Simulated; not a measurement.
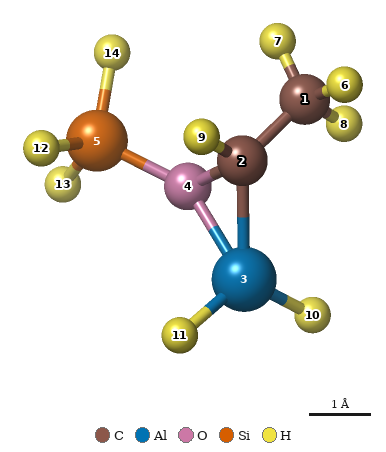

C₂H₉AlOSi, before the relaxation. A ball-and-stick model, seen at a tilt.

The start comes from PBE-D4/def2-SVP.

These are results of RKS PBE0-D4/def2-TZVP, not measurements.

Input file:
```yaml
crystal:
  periodic: [false, false, false]
  atoms:
    - {symbol: C, position_ang: [-1.420073, 1.080740, 0.617040]}
    - {symbol: C, position_ang: [-0.158225, 0.283285, 0.830679]}
    - {symbol: Al, position_ang: [1.701218, 0.919195, 0.584374]}
    - {symbol: O, position_ang: [0.448110, -0.135770, -0.528157]}
    - {symbol: Si, position_ang: [0.112757, -1.641466, -1.265325]}
    - {symbol: H, position_ang: [-1.798905, 1.406850, 1.608819]}
    - {symbol: H, position_ang: [-2.234692, 0.499965, 0.127750]}
    - {symbol: H, position_ang: [-1.236764, 1.994852, 0.016871]}
    - {symbol: H, position_ang: [-0.328874, -0.646235, 1.415845]}
    - {symbol: H, position_ang: [1.930412, 2.369476, -0.051982]}
    - {symbol: H, position_ang: [2.898856, -0.013834, 1.096139]}
    - {symbol: H, position_ang: [0.519599, -2.757432, -0.343937]}
    - {symbol: H, position_ang: [0.913400, -1.667340, -2.532043]}
    - {symbol: H, position_ang: [-1.359720, -1.721586, -1.546975]}
basis:
  gaussian: {orbitals: def2-TZVP}
hamiltonian: {xc: pbe0, dispersion: d4}
relax: {f_tol: 0.005, max_steps: 150}
```

Launched with:
```bash
dft run in.yaml --threads 4 --pin off --events-out ev --progress --plain --max-ram 10444MiB
```

Question: What does the optimiser find from here?

Answer: The energy falls by 0.077 eV in 10 geometry steps. The largest force component goes from 0.74 to 0.0044 eV/Å. H12 moves most after the best rigid fit: 0.093 Å. By element the largest moves are H 0.093 Å, Si 0.054 Å, Al 0.048 Å, O 0.025 Å, C 0.017 Å. Among the contacts that change: Al3–O4 1.980 → 1.935 Å, O4–Si5 1.710 → 1.666 Å, C2–Al3 1.981 → 1.953 Å, Si5–H12 1.503 → 1.484 Å.

The structure at the end:

```xyz
14

C    -1.4118    1.0687    0.6091
C    -0.1602    0.2741    0.8191
Al    1.6752    0.8880    0.5585
O     0.4425   -0.1169   -0.5440
Si    0.1225   -1.5994   -1.2329
H    -1.7913    1.3732    1.5887
H    -2.2058    0.5028    0.1087
H    -1.2198    1.9772    0.0344
H    -0.3353   -0.6572    1.3640
H     1.9056    2.3427   -0.0303
H     2.8638   -0.0486    1.0395
H     0.5277   -2.6777   -0.2973
H     0.9068   -1.6615   -2.4870
H    -1.3327   -1.6947   -1.5015
```

After the run, drawn alike:

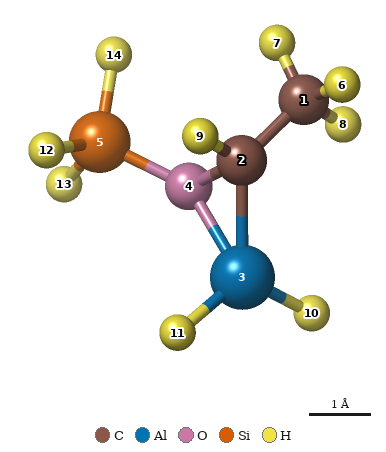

Timing: the PBE0-D4/def2-TZVP relaxation behind this (14 atoms in its input) took 52 s (wall time) on 4 threads of Arm Neoverse V1. The host was shared with other jobs. The program was a development build.
